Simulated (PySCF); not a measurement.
**C$_{5}$H$_{10}$ClNSi: density, localisation and related maps**

The calculation's input:

```
{"job": {"kind": "nmr", "xc": "PBE0", "basis": "pcSseg-1"}, "charge": 0, "multiplicity": 1}
C     -2.791442     0.611562    -0.496976
C     -1.675717     0.277873     0.485473
C     -0.358290    -0.015657    -0.235358
Si     1.071528    -0.433188     0.944613
Cl     0.683847    -2.148265     1.950070
C      2.674647    -0.745133    -0.071255
C      3.042381     0.417932    -0.814253
N      3.313671     1.362215    -1.400501
H     -3.716439     0.823381     0.033678
H     -2.968253    -0.221939    -1.173351
H     -2.528444     1.485087    -1.089558
H     -1.535685     1.116491     1.170320
H     -1.964914    -0.590023     1.081736
H     -0.522742    -0.838923    -0.936521
H     -0.086359     0.851281    -0.841008
H      1.322142     0.632179     1.915305
H      3.498000    -1.005993     0.595353
H      2.533310    -1.572562    -0.769412
```

Launched as:

```sh
OMP_NUM_THREADS=1 python probes_run.py task.json out
```

Geometry: GFN2-xTB.

Theory: PBE0/pcSseg-1, SCF density, gas phase, non-relativistic (PySCF).

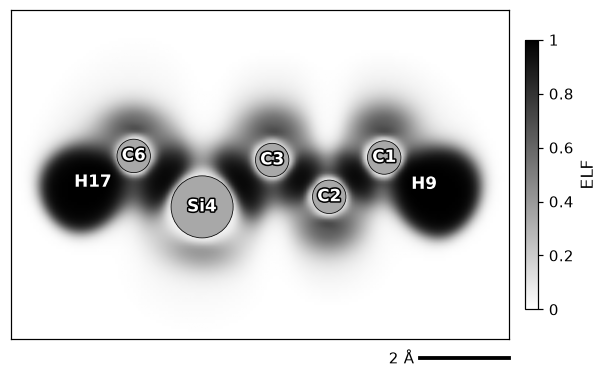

Figure 1. ELF on the plane of atoms C2, C1 and H9. Grey discs cover the atomic cores.

### Describe what can be read from this map.

Atoms in the plane: C, Si and H.
C–Si (1.90 Å): the ELF peaks at about 0.95 between the atoms (a shared electron pair).
C–H (1.09 Å): the ELF climbs to about 1 towards the hydrogen, as it does in any bond to H (an ordinary covalent bond to hydrogen).
C–C (1.52 Å): the ELF peaks at about 0.95 between the atoms: a shared electron pair.

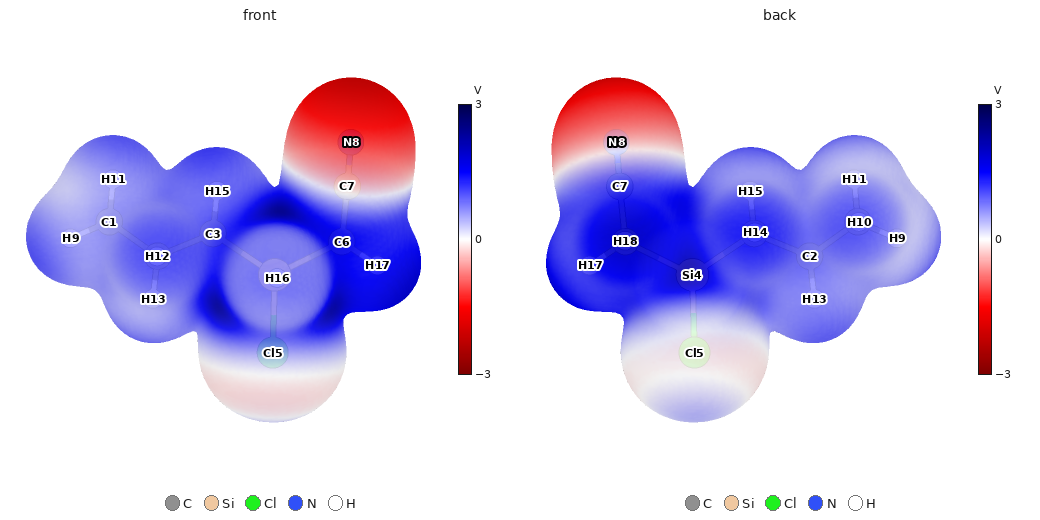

Figure 2. The electrostatic potential painted on the density surface at 0.004 e/bohr³, seen from the front and from behind; red is negative and blue positive.

### Describe the electrostatic potential map.

The most negative region (about −2.1 V) lies over N8, the most positive (about +2.2 V) over Si4. Cl5 shows a σ-hole: about +0.5 V at the tip opposite its bond, against about 0.0 V on its flanks. N8 is a likely acceptor of a hydrogen bond.

### How polar is the molecule by this calculation?

Its dipole moment is 2.67 D.

Run time: the PBE0/pcSseg-1 NMR shielding run behind this (18 atoms in its input) needed 78 s (wall time) on one thread of Arm Neoverse N1, with a peak memory of 0.86 GiB. The host was shared with other jobs.
